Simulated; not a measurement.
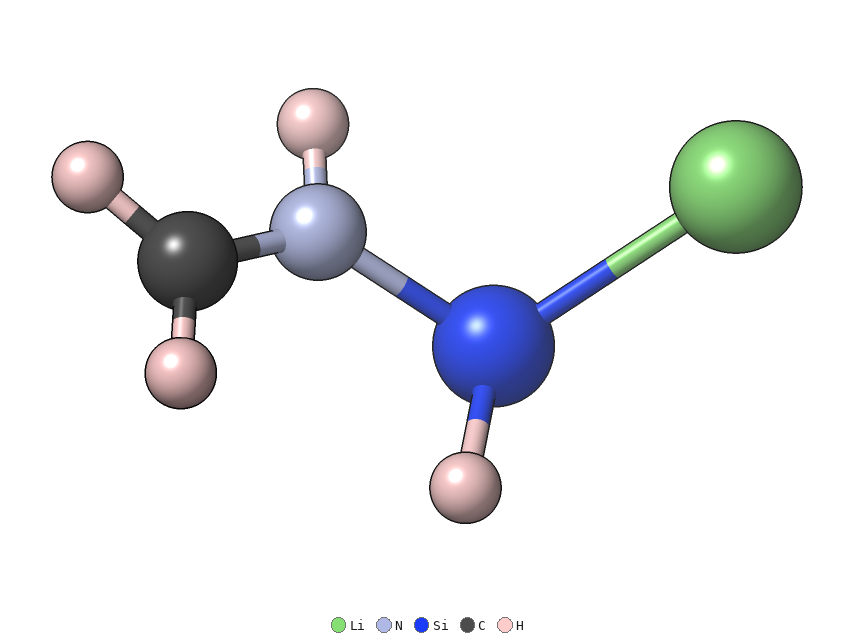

**What is the molecular formula?**

CH4LiNSi, 8 atoms: 1 carbon, 4 hydrogen, 1 lithium, 1 nitrogen and 1 silicon.

**How many atoms are distinct by symmetry?**

8: 1 Li, 1 N, 1 Si, 1 C, 1 H, 1 H, 1 H, 1 H.

More results for the same structure follow; atom numbers are the same in all pictures, views and colours differ. Computed geometry: PBE0-D4/def2-TZVP optimisation. No frequency run is at hand to confirm it as a minimum.

**Shape**

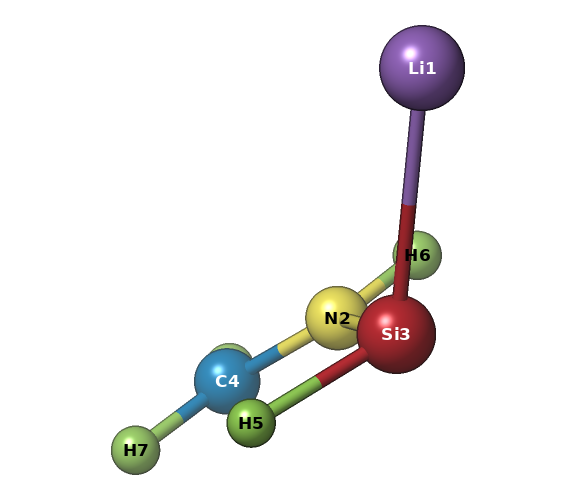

N2 lies behind Si3. The molecule seen a little off the Si3–N2 bond, Si3 in front. Depth is shown by fading: the farther an atom, the more it takes the colour of the background. No frequency run is at hand to confirm it as a minimum.

**What is the torsion angle Li1–Si3–N2–C4? The sign is positive where the front bond must turn clockwise to cover the back bond.**

−130°, anticlinal.

**Electronic properties**

No frequency run is at hand to confirm it as a minimum. Method: RKS PBE0-D4/def2-TZVPP.

**Estimate the HOMO energy (Kohn–Sham orbital).**

−3.60 eV.

**Estimate the dispersion correction.**

−12.7 kJ/mol.

**Estimate the LUMO energy (Kohn–Sham orbital).**

−1.42 eV.

**Charges**

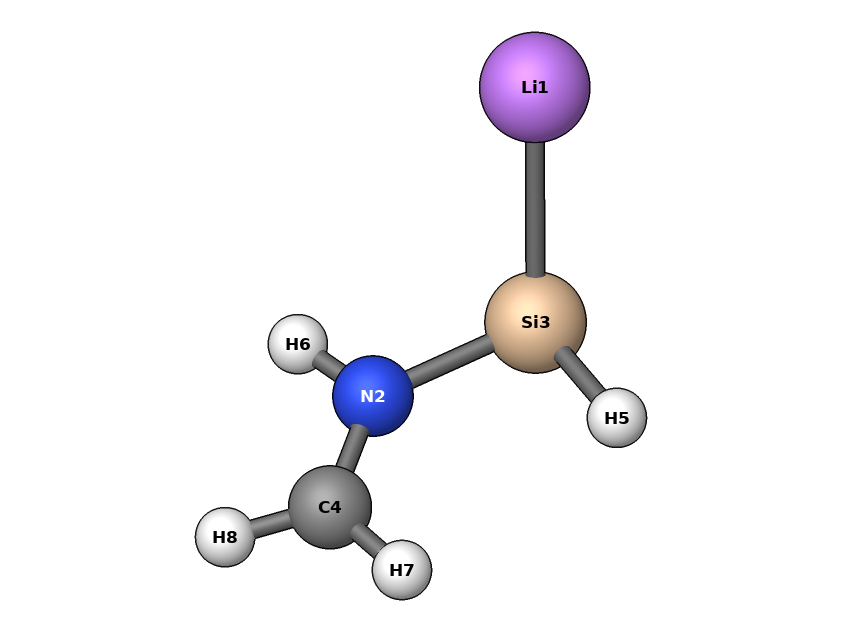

The questions are on Mulliken charges. No frequency run is at hand to confirm it as a minimum. Properties computed with RKS PBE0-D4/def2-TZVP.

List the Mulliken charges.

```json
{"atom": "Li1", "value (e)": "0.50"}
{"atom": "N2", "value (e)": "−0.21"}
{"atom": "Si3", "value (e)": "−0.49"}
{"atom": "C4", "value (e)": "−0.23"}
{"atom": "H5", "value (e)": "−0.07"}
{"atom": "H6", "value (e)": "0.23"}
{"atom": "H7", "value (e)": "0.13"}
{"atom": "H8", "value (e)": "0.13"}
```

**Dipole moment**

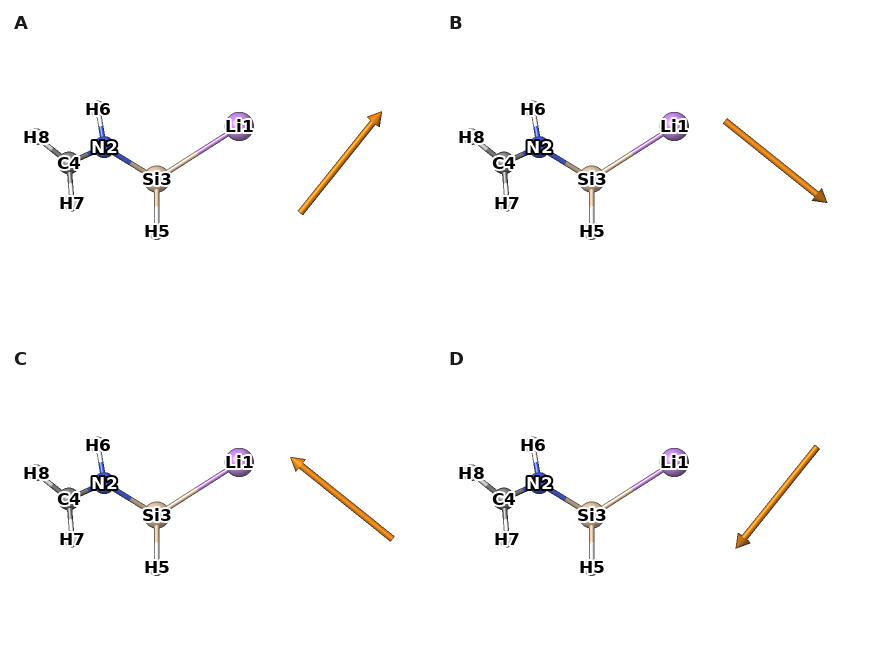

The same molecule four times, each with an arrow. No frequency run is at hand to confirm it as a minimum. Level of theory: RKS PBE0-D4/def2-TZVP.

**Which arrow points along the dipole moment, from the negative to the positive end?**

A. The dipole moment is 5.39 D; it points from the side of H7 to the side of Li1 (the outermost atoms at the two ends).

Mulliken values depend strongly on the basis set and can even reverse the polarity of a bond.

Wall time of the runs with 8 atoms in the input: PBE0-D4/def2-TZVPP, 3.6 s; PBE0-D4/def2-TZVP, 28 s. They ran on 2 threads of Arm Neoverse V1. Launch command: `dft run in.yaml --threads 2 --pin off --events-out ev --progress --plain --max-ram 4352MiB`. This isn't a like-for-like benchmark. The hosts were shared, so the times are rough. The program was a development build.
